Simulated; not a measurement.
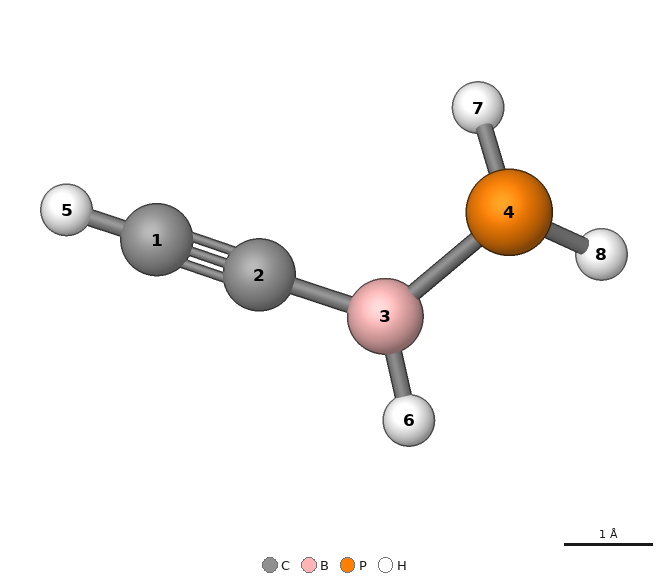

Computed geometry: PBE-D4/def2-SVP optimisation. No frequency run is at hand to confirm it as a minimum.

Estimate the angles C2–C1–H5, C1–C2–B3, C2–B3–P4, C2–B3–H6, P4–B3–H6, B3–P4–H7, B3–P4–H8, H7–P4–H8.

| angle | degrees |
| --- | --- |
| C2–C1–H5 | 179.3 |
| C1–C2–B3 | 178.9 |
| C2–B3–P4 | 121.3 |
| C2–B3–H6 | 120.8 |
| P4–B3–H6 | 117.4 |
| B3–P4–H7 | 103.3 |
| B3–P4–H8 | 102.0 |
| H7–P4–H8 | 99.6 |

Timing: the calculation behind this (8 atoms in its input) needed 10 s of wall time on 2 threads of Arm Neoverse V1. The host was shared, and the program was a development build.
